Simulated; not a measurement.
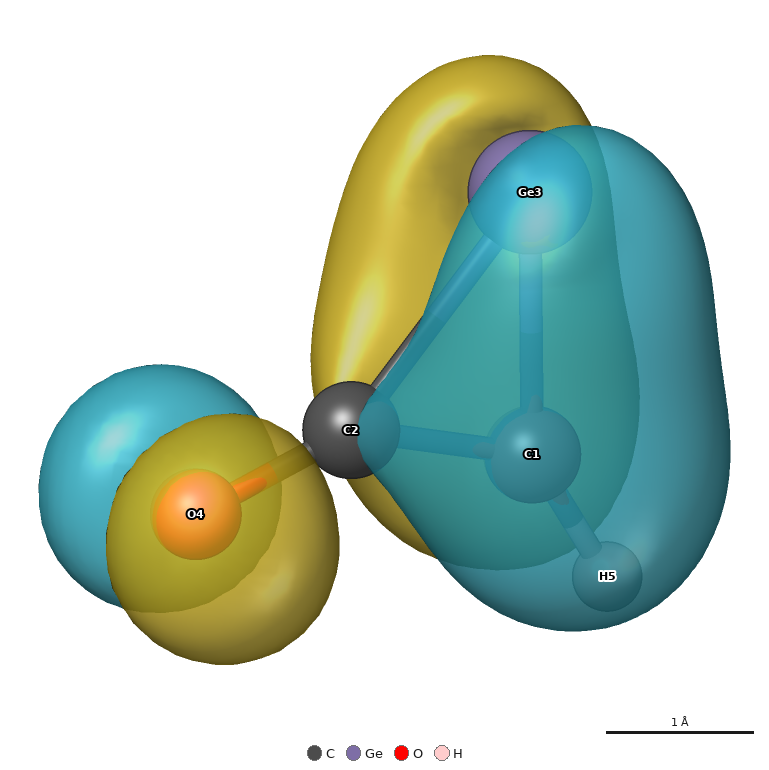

C2HGeO (SMILES [O-][C]1=[Ge]=[CH]1) (charge −1). The HOMO−1 at ±0.1 Å⁻³ᐟ² (yellow and cyan are the two phases), seen at a tilt.

Geometry: PBE0-D3(BJ)/def2-SVPD; the highest occupied orbital lies above zero, a sign that basis and functional describe the outermost electron poorly.

All numbers below come from isolated molecule in a Gaussian basis; Kohn-Sham density functional theory, functional PBE0.

```json
{"atom": "C", "x (Å)": "-0.3304", "y (Å)": "0.0356", "z (Å)": "-0.4596"}
{"atom": "C", "x (Å)": "0.4922", "y (Å)": "0.3325", "z (Å)": "0.6114"}
{"atom": "Ge", "x (Å)": "-0.2294", "y (Å)": "1.9217", "z (Å)": "-0.4175"}
{"atom": "O", "x (Å)": "1.1628", "y (Å)": "-0.1665", "z (Å)": "1.5203"}
{"atom": "H", "x (Å)": "-0.7099", "y (Å)": "-0.8927", "z (Å)": "-0.9157"}
```

Q: Where does this orbital lie, and at what energy?

A: Its weight (Hirshfeld) is mainly on C1 (about 35 %), O4 (about 30 %), Ge3 (about 20 %) and C2 (about 10 %); it changes sign across the molecular plane (π type); π-bonding across C1–C2, C1–Ge3 and C2–Ge3; π-antibonding (a node) across C2–O4. Its energy is −1.61 eV.

The run behind this (5 atoms in its input) took 4.2 s (wall time) on 2 threads of Arm Neoverse V1. The command was `dft run input.yaml --threads 2 --pin off --max-ram 4350MiB --events-out events.jsonl --progress --plain --runs-dir runs`. The host was shared, and the program was a development build.
